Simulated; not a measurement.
# The perfect zigzag TaS2 nanoribbon (N = 6, bare edges)

Wanted: the relaxed geometry and the bands of the zigzag TaS2 nanoribbon (N = 6, bare edges).

Program: an electronic-structure code. Level of theory: DFT PBE, plane waves, PAW; relaxation of a wire's period, in the first sound run; inputs show where later runs differ. Results are calculated unless marked as measured.

## 1. Set-up

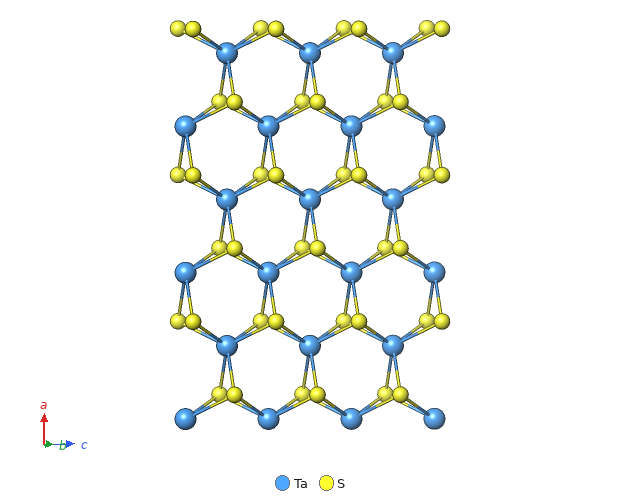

The cell as given, from the side, with the c axis across the page (tantalum blue, sulfur yellow). 1×1×3 cells are drawn. Some periodic images of atoms are drawn too.

The cell holds 18 atoms: 6 Ta and 12 S. Its edges and angles: a = 22.427 Å, b = 10.140 Å, c = 3.340 Å, α = 90.0°, β = 90.0°, γ = 90.0°. Vacuum lies along a and b. The structure's axis is c.

## 2. Relaxing the period

Band widths follow the bond lengths, so the wire is relaxed first. The atoms and the third cell vector are free; the box across stays fixed as vacuum. Moments are seeded so that a magnetic state can form if it lies lower. A Fermi-Dirac smearing is set since the result may be a metal. The pressure printed is a third of the stress's trace over the whole box, vacuum included; only the stress along the axis is relaxed.

The input, input.yaml:

```yaml
crystal:
  lattice:
    - [22.427, 0.0, 0.0]
    - [0.0, 10.14, 0.0]
    - [0.0, 0.0, 3.34]
  atoms:
    - { symbol: Ta, position: [0.15606189, 0.5, 0.0], spin: 0.6 }
    - { symbol: S, position: [0.328028706, 0.654832347, 0.0] }
    - { symbol: S, position: [0.328028706, 0.345167653, 0.0] }
    - { symbol: Ta, position: [0.414012115, 0.5, 0.0] }
    - { symbol: S, position: [0.585978931, 0.654832347, 0.0] }
    - { symbol: S, position: [0.585978931, 0.345167653, 0.0] }
    - { symbol: Ta, position: [0.67196234, 0.5, 0.0] }
    - { symbol: S, position: [0.843929156, 0.654832347, 0.0] }
    - { symbol: S, position: [0.843929156, 0.345167653, 0.0] }
    - { symbol: S, position: [0.199053594, 0.654832347, 0.5] }
    - { symbol: S, position: [0.199053594, 0.345167653, 0.5] }
    - { symbol: Ta, position: [0.285037002, 0.5, 0.5] }
    - { symbol: S, position: [0.457003819, 0.654832347, 0.5] }
    - { symbol: S, position: [0.457003819, 0.345167653, 0.5] }
    - { symbol: Ta, position: [0.542987227, 0.5, 0.5] }
    - { symbol: S, position: [0.714954044, 0.654832347, 0.5] }
    - { symbol: S, position: [0.714954044, 0.345167653, 0.5] }
    - { symbol: Ta, position: [0.800937452, 0.5, 0.5], spin: 0.6 }
magnetization:
  spin_polarized: true
kpoints:
  mp_grid: { grid: [1, 1, 24] }
scf:
  occupations: { method: fermi_dirac, width: 0.05 }
hamiltonian:
  xc: pbe
relax:
  cell: { fix: [a, b, alpha, beta, gamma] }
  max_steps: 60
```

The run is started by

```bash
> dft run input.yaml --threads 4 --pin off --max-ram 16384MiB --backend cpu --events-out ev --progress --plain --runs-dir out
```

Numbers of over 12 decimals in the logs are rounded to 6 here.

The program printed:

```text
Engine: dft, aarch64-unknown-linux-gnu
Pseudopotentials: kind: paw
Pseudopotential: Ta, paw, valence charge 13, recommended cutoff 420 eV (normal), Ta.paw
Pseudopotential: S, paw, valence charge 6, recommended cutoff 420 eV (normal), S.paw
Functional definition: PBE
  parameter kappa = 0.804
  parameter beta = 0.066725
  exchange = pbe_x(kappa = kappa, mu = beta*pi^2/3)
  correlation = pbe_c(beta = beta)
Crystal: 18 atoms, lattice volume = 759.549 Å³
Basis set: ecut = 420 eV, 14933 PW (Γ), exchange–correlation on 300×144×48 points (8 copies of the dense FFT grid, shifted against one another)
Bands: 94, of which v1, the nominal top of the filled ones, is band 75 counted from 1 (74 counted from 0)
Symmetry: 4 space group operations
Space group: Pmm2 (ITA 25), of the structure as read, at distance tolerance 9.1e-5 Å
Magnetic group: BNS 25.57 (UNI 155), of the structure as read, at distance tolerance 9.1e-5 Å
k-points: 13 of 24
Non-local potential: Ta, projectors of the file, l = 0: 3, l = 1: 2, l = 2: 2, l = 3: 1
Non-local potential: S, projectors of the file, l = 0: 2, l = 1: 2, l = 2: 2
PAW form: soft (Blöchl's): semilocal exchange-correlation on the pseudo side does not see the compensation charge
PAW one-centre angular grid: Ta, 590 points (default); XC on 64 Gauss nodes
PAW one-centre angular grid: S, 110 points (default); XC on 64 Gauss nodes
Initial density: superposition of atomic densities (neutral atoms: chi_scale 0, normalization atom)
Starting moments: Σ|m| = 1.2 μB on 2 of 18 sites
Initial wavefunctions: pseudopotential atomic-orbital guess
Functional: x = pbe(κ = 0.804, μ = 0.219515), c = pbe(β = 0.066725)
SCF iter   1: F=—  HF=-70438.592489 eV  |F-HF|=—  |Δ(HF+E_count)|=         —  Δρ=1.93e-2 (↑1.93e-2 ↓1.82e-2)  dr2=3.21e1  dr2_m=3.65e-2  M=0.678 μB ∫|m|=0.932 μB  β_m=0.30  ethr=3.10e-3  ⟨swp⟩=8.2  Hψ=10861  notcnv=0  defer=103
Mixer restart at iter 1: flushing history
preconditioner: auto → LDOS  [metal: Δε(μ)=0.008 eV  Ē_g=8.325 eV  σ=0.050 eV  W_gap=0.04  n_scr=114 (ndim 8)  ℏωp=13.6 eV  f_vac=0.457  D(μ)=10.49/eV (n_scr^D=46)]
spin=Collinear: LDOS preconditioning applied to the charge; magnetization (m = ρ↑ − ρ↓) channel mixes plain (no charge-response kernel on spin).
SCF iter   2: F=—  HF=-70434.573639 eV  |F-HF|=—  |Δ(HF+E_count)|=    4.02e0  Δρ=1.21e-2 (↑1.21e-2 ↓1.16e-2)  dr2=1.11e1  dr2_m=1.75e-2  M=0.634 μB ∫|m|=0.908 μB  β_m=0.47  ethr=3.10e-3  ⟨swp⟩=3.0  Hψ=4295  notcnv=0  defer=278
SCF iter   3: F=—  HF=-70433.443650 eV  |F-HF|=—  |Δ(HF+E_count)|=    1.13e0  Δρ=7.80e-3 (↑7.80e-3 ↓7.72e-3)  dr2=1.29e1  dr2_m=5.63e-3  M=0.498 μB ∫|m|=0.793 μB  β_m=0.53  ethr=3.10e-3  ⟨swp⟩=3.4  Hψ=3857  notcnv=0  defer=278
SCF iter   4: F=—  HF=-70433.284515 eV  |F-HF|=—  |Δ(HF+E_count)|=   1.59e-1  Δρ=4.66e-3 (↑4.66e-3 ↓4.46e-3)  dr2=3.77e0  dr2_m=4.50e-3  M=0.625 μB ∫|m|=0.887 μB  β_m=0.74  ethr=3.10e-3  ⟨swp⟩=3.0  Hψ=2998  notcnv=0  defer=222
SCF iter   5: F=—  HF=-70433.272252 eV  |F-HF|=—  |Δ(HF+E_count)|=   1.23e-2  Δρ=2.01e-3 (↑2.01e-3 ↓1.90e-3)  dr2=7.23e-1  dr2_m=2.39e-3  M=0.803 μB ∫|m|=1.117 μB  β_m=0.69  ethr=2.52e-3  ⟨swp⟩=1.7  Hψ=2473  notcnv=0  defer=224
SCF iter   6: F=—  HF=-70433.247855 eV  |F-HF|=—  |Δ(HF+E_count)|=   2.44e-2  Δρ=1.04e-3 (↑7.81e-4 ↓1.04e-3)  dr2=1.39e-1  dr2_m=1.88e-3  M=0.893 μB ∫|m|=1.284 μB  β_m=0.84  ethr=4.82e-4  ⟨swp⟩=2.4  Hψ=2713  notcnv=0  defer=225
SCF iter   7: F=—  HF=-70433.251603 eV  |F-HF|=—  |Δ(HF+E_count)|=         —  Δρ=1.03e-3 (↑1.03e-3 ↓7.77e-4)  dr2=1.57e-2  dr2_m=5.09e-3  M=1.127 μB ∫|m|=1.656 μB  β_m=0.84  ethr=9.24e-5  ⟨swp⟩=2.5  Hψ=3043  notcnv=0  defer=222
SCF iter   8: F=—  HF=-70433.298182 eV  |F-HF|=—  |Δ(HF+E_count)|=         —  Δρ=2.30e-3 (↑1.75e-3 ↓2.30e-3)  dr2=4.30e-2  dr2_m=2.80e-2  M=1.607 μB ∫|m|=2.210 μB  β_m=0.84  ethr=1.04e-5  ⟨swp⟩=2.0  Hψ=3832  notcnv=0  defer=223
SCF iter   9: F=—  HF=-70433.298374 eV  |F-HF|=—  |Δ(HF+E_count)|=   1.93e-4  Δρ=1.36e-3 (↑7.01e-4 ↓1.36e-3)  dr2=6.55e-2  dr2_m=6.15e-3  M=1.790 μB ∫|m|=2.450 μB  β_m=0.92  ethr=1.04e-5  ⟨swp⟩=2.8  Hψ=3879  notcnv=0  defer=224
SCF iter  10: F=—  HF=-70433.299885 eV  |F-HF|=—  |Δ(HF+E_count)|=   1.51e-3  Δρ=7.85e-4 (↑7.85e-4 ↓5.84e-4)  dr2=1.03e-1  dr2_m=5.00e-4  M=2.027 μB ∫|m|=2.787 μB  β_m=0.96  ethr=1.04e-5  ⟨swp⟩=2.8  Hψ=4006  notcnv=0  defer=226
SCF iter  11: F=—  HF=-70433.303223 eV  |F-HF|=—  |Δ(HF+E_count)|=   3.34e-3  Δρ=6.45e-4 (↑6.45e-4 ↓4.50e-4)  dr2=6.56e-2  dr2_m=3.45e-4  M=2.106 μB ∫|m|=2.907 μB  β_m=0.93  ethr=1.04e-5  ⟨swp⟩=2.1  Hψ=3224  notcnv=0  defer=227
SCF iter  12: F=—  HF=-70433.304965 eV  |F-HF|=—  |Δ(HF+E_count)|=   1.74e-3  Δρ=3.70e-4 (↑3.70e-4 ↓2.68e-4)  dr2=2.04e-2  dr2_m=1.53e-4  M=2.184 μB ∫|m|=3.050 μB  β_m=0.80  ethr=1.04e-5  ⟨swp⟩=2.0  Hψ=3504  notcnv=0  defer=227
SCF iter  13: F=—  HF=-70433.306152 eV  |F-HF|=—  |Δ(HF+E_count)|=         —  Δρ=1.56e-4 (↑1.17e-4 ↓1.56e-4)  dr2=3.72e-3  dr2_m=5.55e-5  M=2.202 μB ∫|m|=3.094 μB  β_m=0.80  ethr=1.04e-5  ⟨swp⟩=1.7  Hψ=3007  notcnv=0  defer=227
SCF iter  14: F=—  HF=-70433.306418 eV  |F-HF|=—  |Δ(HF+E_count)|=   2.66e-4  Δρ=8.75e-5 (↑8.75e-5 ↓6.14e-5)  dr2=1.71e-4  dr2_m=3.38e-5  M=2.197 μB ∫|m|=3.102 μB  β_m=0.90  ethr=2.48e-6  ⟨swp⟩=1.9  Hψ=2705  notcnv=0  defer=227
SCF iter  15: F=—  HF=-70433.306540 eV  |F-HF|=—  |Δ(HF+E_count)|=   1.22e-4  Δρ=5.06e-5 (↑4.59e-5 ↓5.06e-5)  dr2=8.62e-5  dr2_m=1.18e-5  M=2.189 μB ∫|m|=3.093 μB  β_m=0.86  ethr=1.14e-7  ⟨swp⟩=2.0  Hψ=4083  notcnv=0  defer=227
SCF iter  16: F=—  HF=-70433.306581 eV  |F-HF|=—  |Δ(HF+E_count)|=   4.10e-5  Δρ=3.48e-5 (↑3.48e-5 ↓2.56e-5)  dr2=5.21e-5  dr2_m=4.23e-6  M=2.185 μB ∫|m|=3.090 μB  β_m=0.81  ethr=5.74e-8  ⟨swp⟩=2.7  Hψ=4321  notcnv=0  defer=227
SCF iter  17: F=—  HF=-70433.306588 eV  |F-HF|=—  |Δ(HF+E_count)|=   6.75e-6  Δρ=1.60e-5 (↑1.49e-5 ↓1.60e-5)  dr2=6.41e-6  dr2_m=1.36e-6  M=2.181 μB ∫|m|=3.082 μB  β_m=0.85  ethr=3.48e-8  ⟨swp⟩=2.0  Hψ=3467  notcnv=0  defer=227
SCF iter  18: F=—  HF=-70433.306592 eV  |F-HF|=—  |Δ(HF+E_count)|=   4.19e-6  Δρ=9.93e-6 (↑9.93e-6 ↓9.23e-6)  dr2=1.35e-6  dr2_m=5.53e-7  M=2.177 μB ∫|m|=3.076 μB  β_m=0.87  ethr=4.27e-9  ⟨swp⟩=2.1  Hψ=4361  notcnv=0  defer=227
SCF iter  19: F=—  HF=-70433.306594 eV  |F-HF|=—  |Δ(HF+E_count)|=   1.91e-6  Δρ=6.54e-6 (↑6.50e-6 ↓6.54e-6)  dr2=4.46e-7  dr2_m=2.65e-7  M=2.175 μB ∫|m|=3.075 μB  β_m=0.91  ethr=9.02e-10  ⟨swp⟩=3.0  Hψ=4732  notcnv=0  defer=227
[...]
relax step   8: F+E_penalty+E_count = -70434.07653241 eV  Δ(F+E_penalty+E_count) = -5.127e-5 eV  max|allowed force component| = 1.863e-2 eV/Å  Δτ_max = 0.0051 Å  P = +0.007 GPa  Ω = 752.915 Å³  energy of the carried Pulay correction = +4.543e-4 eV  fix = [a, b, alpha, beta, gamma]  reactions: a -0.052, b +0.075 GPa  (15 SCF iters, dr2 threshold 6.20e-8 eV, accepted)
[...]
relax step   9: F+E_penalty+E_count = -70434.07658096 eV  Δ(F+E_penalty+E_count) = -4.855e-5 eV  max|allowed force component| = 8.228e-3 eV/Å  Δτ_max = 0.0016 Å  P = +0.004 GPa  Ω = 752.891 Å³  energy of the carried Pulay correction = +4.560e-4 eV  fix = [a, b, alpha, beta, gamma]  reactions: a -0.064, b +0.075 GPa  (12 SCF iters, dr2 threshold 2.17e-8 eV, accepted)
Initial wavefunctions: pseudopotential atomic-orbital guess (no wavefunctions were taken with the density)
iter 1 solved again at ethr=1.93e-7 eV; its pass at ethr=3.10e-3 eV (dr2=2.89e-4 eV) is discarded
SCF iter   1: F=—  HF=-70434.075975 eV  |F-HF|=—  |Δ(HF+E_count)|=         —  Δρ=3.95e-6 (↑3.95e-6 ↓3.91e-6)  dr2=5.68e-8  dr2_m=5.09e-10  M=1.404 μB ∫|m|=1.496 μB  β_m=0.65  ethr=1.93e-7  ⟨swp⟩=4.1  Hψ=19243  notcnv=0
eigensolver tolerance schedule: the retry pair's looser diagonalisation over-reported the residual by 5080.82 of it (diagonalisation noise at 0.46 of the residual, at the tolerance the schedule requests for it); recorded, not acted on — ethr = c·dr2/N_el stays at c = 1.0e-1
preconditioner: auto → LDOS  [metal: Δε(μ)=0.010 eV  Ē_g=7.765 eV  σ=0.050 eV  W_gap=0.05  n_scr=68 (ndim 8)  ℏωp=13.7 eV  f_vac=0.478  D(μ)=13.42/eV (n_scr^D=56)]
spin=Collinear: LDOS preconditioning applied to the charge; magnetization (m = ρ↑ − ρ↓) channel mixes plain (no charge-response kernel on spin).
SCF iter   2: F=—  HF=-70434.076160 eV  |F-HF|=—  |Δ(HF+E_count)|=   1.85e-4  Δρ=1.40e-6 (↑1.40e-6 ↓1.38e-6)  dr2=9.64e-9  dr2_m=3.52e-10  M=1.404 μB ∫|m|=1.496 μB  β_m=0.60  ethr=3.79e-11  ⟨swp⟩=3.7  Hψ=6596  notcnv=0
SCF iter   3: F=—  HF=-70434.076160 eV  |F-HF|=—  |Δ(HF+E_count)|=   1.13e-8  Δρ=4.56e-7 (↑4.56e-7 ↓4.54e-7)  dr2=1.31e-9  dr2_m=2.75e-10  M=1.404 μB ∫|m|=1.496 μB  β_m=0.66  ethr=6.42e-12  ⟨swp⟩=2.2  Hψ=4319  notcnv=0
SCF iter   4: F=-70434.076160 eV  HF=-70434.076160 eV  |F-HF|=2.91e-11  |Δ(HF+E_count)|=   1.50e-9  Δρ=1.40e-7 (↑1.40e-7 ↓1.22e-7)  dr2=1.60e-10  dr2_m=8.86e-11  M=1.404 μB ∫|m|=1.496 μB  ethr=1.00e-12  ⟨swp⟩=3.0  Hψ=9931  notcnv=0
SCF 10 converged in 4 iterations: F = -70434.076160 eV  dr2 = 1.60e-10
relax step  10: F+E_penalty+E_count = -70434.07616015 eV  Δ(F+E_penalty+E_count) = +4.208e-4 eV  max|allowed force component| = 8.234e-3 eV/Å  Δτ_max = 0.0000 Å  P = +0.003 GPa  Ω = 752.891 Å³  fix = [a, b, alpha, beta, gamma]  reactions: a -0.064, b +0.076 GPa  stress off target by 2.13e-3 GPa on what of the cell is left free  SCF on the basis re-selected at this cell (its energy is not comparable with the rows above)  (4 SCF iters)
basis re-selected at this cell: Δ(F+E_penalty+E_count) = +4.208e-4 eV, ΔP = -0.000 GPa vs the last step (what re-selecting the basis moved, of the pressure what is left beyond the Pulay correction that the steps carried, after the strain that the cell walked since its last selection, with what the two solves' SCF thresholds leave and, on support functions, any second-order correction that the steps lacked; it is no m [...]
SCF converged after 4 iterations
Magnetization: 1.4038 μB (75.7019 up, 74.2981 down)
Absolute magnetization: 1.4968 μB (∫|ρ↑−ρ↓|, with the PAW one-centre terms)
Spin contamination: 0.0621 ħ² per cell (⟨S²⟩ above its minimum at these occupations)
Per-site moments (μB) at R_I (Å): [(0.048277, 0.998630), (0.0021402, 1.019535), (0.0021402, 1.019535), (0.011985, 1.019535), (0.012084, 1.018801), (0.012084, 1.018801), (0.126101, 1.018801), (0.223813, 1.004971), (0.223813, 1.004971), (0.00242766, 0.998630), (0.00242766, 0.998630), (-0.00400095, 1.026170), (0.00585114, 1.024448), (0.00585114, 1.024448), (0.071337, 1.019248), (0.021393, 1.028316), (0.021393, 1.028316), (0.039357, 1.004971)]
Free energy (F): -70434.076160 eV
Harris-Foulkes:  -70434.076160 eV  (|F-HF|=2.91e-11)
Internal energy: -70433.968174 eV  (E = F + TS)
E sigma→0 (E₀):  -70434.022167 eV
Entropy (-TS):   -0.107986 eV (-5.999 meV/atom)
Fermi energy:    1.639545 eV
--- Per-component energies (eV) ---
  E_band       = -2352.951051
  E_kinetic    = 3471.689485
  E_local      = -36648.066943  (includes V_loc(G=0)·N_el)
  E_nonlocal   = 427.131320
  E_hartree    = 16701.553758
  E_xc         = -2473.542722
  E_vxc        = -2269.619569  (∫ρ·V_xc dr)
  E_paw        = -57582.742934  (= ΣΔE_a)
  E_vpaw       = -737.193340  (= ΣTr[D̂ρ^β])
  E_aug_tail   = 0.000904  (compensation charges beyond the density's cutoff)
  E_ewald      = 5670.008957
  E_smearing   = -0.107986  (= −TS)
  E_closure    = 0.000000  (closes the sum)
  Σ components = -70434.076160   (vs F -70434.076160, Δ=0.00e0)
--- Forces (eV/Å), atoms counted from 1 ---
  atom   1  Ta    -0.00232331     0.00000000    -0.00000000
  atom   2  S     -0.00025629     0.00017095    -0.00000000
  atom   3  S     -0.00025629    -0.00017095     0.00000000
  atom   4  Ta     0.00058968     0.00000000    -0.00000000
  atom   5  S     -0.00057565     0.00081361    -0.00000000
  atom   6  S     -0.00057565    -0.00081361     0.00000000
  atom   7  Ta    -0.00229543     0.00000000    -0.00000000
  atom   8  S      0.00200215    -0.00254369     0.00000000
  atom   9  S      0.00200215     0.00254369    -0.00000000
  atom  10  S      0.00115561    -0.00099990     0.00000000
  atom  11  S      0.00115561     0.00099990    -0.00000000
  atom  12  Ta     0.00025788    -0.00000000    -0.00000000
  atom  13  S     -0.00100231     0.00038155    -0.00000000
  atom  14  S     -0.00100231    -0.00038155     0.00000000
  atom  15  Ta     0.00412692     0.00000000    -0.00000000
  atom  16  S      0.00262201     0.00185479    -0.00000000
  atom  17  S      0.00262201    -0.00185479     0.00000000
  atom  18  Ta    -0.00823342     0.00000000     0.00000000
  max |Σ_I F_I| component: 1.34e-5 eV/Å
--- Stress (GPa, compression-positive) ---
       -0.064003      -0.000000      -0.000000
       -0.000000       0.075583      -0.000000
       -0.000000      -0.000000      -0.002134
  P = ⅓ Tr σ = 0.0031 GPa (0.031 kbar)
--- Relaxed structure (9 steps of the walk, 7 accepted, 1 SCFs on fresh bases) ---
  F+E_penalty+E_count = -70434.07616015 eV   max|allowed force component| = 8.234e-3 eV/Å   (the final SCF, on the basis selected at the relaxed cell)
  cell:  # Å, volume = 752.8910 Å³
    - [22.427, 0, 0]
    - [0, 10.14, 0]
    - [0, 0, 3.310724]
  atoms:
    - { symbol: Ta, position: [0.171675, 0.5, 0] }
    - { symbol: S, position: [0.326102, 0.655751, 1.5481663624349407e-19] }
    - { symbol: S, position: [0.326102, 0.344249, -1.5481663624349281e-19] }
    - { symbol: Ta, position: [0.410875, 0.5, 0] }
    - { symbol: S, position: [0.584929, 0.656535, 2.868968989558538e-19] }
    - { symbol: S, position: [0.584929, 0.343465, -2.8689689895585316e-19] }
    - { symbol: Ta, position: [0.669302, 0.5, 0] }
    - { symbol: S, position: [0.846855, 0.648113, -1.1324495103263831e-18] }
    - { symbol: S, position: [0.846855, 0.351887, 1.13244951032638e-18] }
    - { symbol: S, position: [0.193174, 0.667599, 0.500000] }
    - { symbol: S, position: [0.193174, 0.332401, 0.500000] }
    - { symbol: Ta, position: [0.282548, 0.5, 0.500000] }
    - { symbol: S, position: [0.456502, 0.652159, 0.500000] }
    - { symbol: S, position: [0.456502, 0.347841, 0.500000] }
    - { symbol: Ta, position: [0.543922, 0.5, 0.500000] }
    - { symbol: S, position: [0.715909, 0.652197, 0.500000] }
    - { symbol: S, position: [0.715909, 0.347803, 0.500000] }
    - { symbol: Ta, position: [0.803631, 0.5, 0.500000] }
```

The job ended after 21 min (4 threads of Arm Neoverse V1, shared host; peak memory 2.6 GiB; 81 min of CPU time).

The steps of the relaxation:

| step | energy less that of the first step (eV) | largest force component (eV/Å) | pressure (GPa) | volume (Å³) |
| --- | --- | --- | --- | --- |
| 1 | 0.0000 | 2.8488 | -1.04 | 759.55 |
| 2 | -0.6094 | 1.0097 | 0.03 | 756.07 |
| 3 | -0.7083 | 0.7689 | 0.18 | 751.19 |
| 4 | -0.6540 | 0.9944 | -0.30 | 755.35 |
| 5 | -0.7626 | 0.1491 | -0.03 | 752.48 |
| 6 | -0.7323 | 0.5050 | 0.04 | 753.39 |
| 7 | -0.7699 | 0.0315 | 0.00 | 752.76 |
| 8 | -0.7699 | 0.0186 | 0.01 | 752.92 |
| 9 | -0.7700 | 0.0082 | 0.00 | 752.89 |
| 10* | -0.7696 | 0.0082 | 0.00 | 752.89 |

Relaxation steps marked * repeat the geometry before them on a plane-wave basis chosen anew for their cell, so energy and pressure can jump there. Relaxation steps 4, 6 were tried and not accepted.

The run keeps the 4 symmetry operations that it works with, so distortions that break them were not tested.

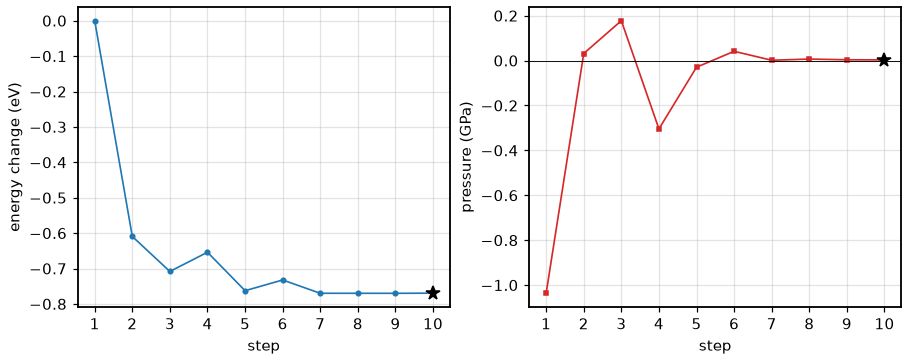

Energy and pressure along the relaxation. Stars mark steps on a basis chosen anew.

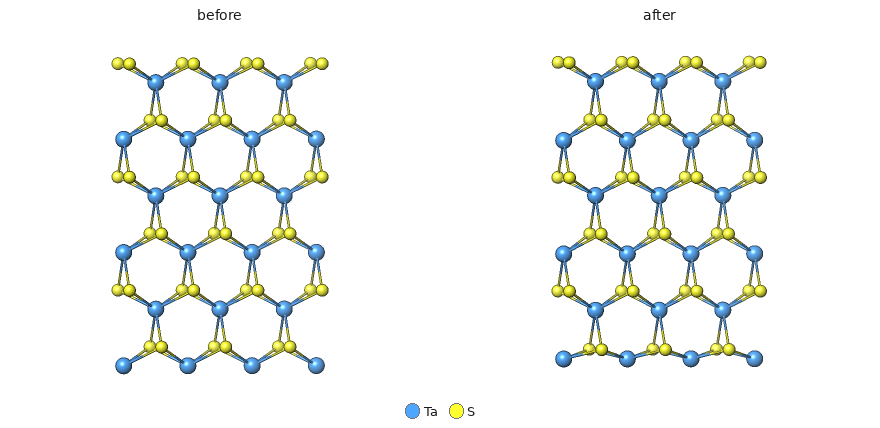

Before and after, at one scale.

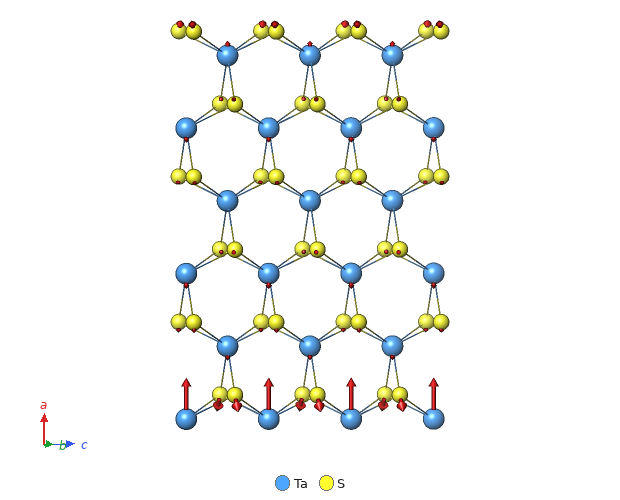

Displacements in the relaxation, exaggerated, measured against the changing cell; the longest in the cell stands for 0.35 Å. 1×1×3 cells are drawn. Some periodic images of atoms are drawn too.

| cell as run | before | after | change |
| --- | --- | --- | --- |
| c (Å) | 3.340 | 3.311 | -0.9 % |

The atoms that moved most (Å, along periodic axes as changes of fractional coordinates times the final cell, across vacuum about the mean position):

| atom | dx | dy | dz | length |
| --- | --- | --- | --- | --- |
| Ta1 | 0.350 | 0.000 | 0.000 | 0.350 |
| S10 | -0.132 | 0.129 | 0.000 | 0.185 |
| S11 | -0.132 | -0.129 | 0.000 | 0.185 |
| S9 | 0.066 | 0.068 | 0.000 | 0.095 |
| S8 | 0.066 | -0.068 | 0.000 | 0.095 |
| Ta4 | -0.070 | 0.000 | 0.000 | 0.070 |
| Ta18 | 0.060 | 0.000 | 0.000 | 0.060 |
| Ta7 | -0.060 | 0.000 | 0.000 | 0.060 |

This step gave:

```yaml
energy_at_zero_smearing: -70434.0222 eV
total_moment: 1.404 μB
absolute_moment: 1.497 μB
cell_length_along_the_wire: 3.311 Å
```

[end of part 1 of 4]

[Logs are printed without paths, hosts, clocks, repeated set-up lines and the standing remarks that a program may print on its own settings, such as how far it seeks lower states.]

[Hosts, paths, dates, database ids (printed as entryN), source tags and the programs' standing remarks are cut or masked in the printed files.]
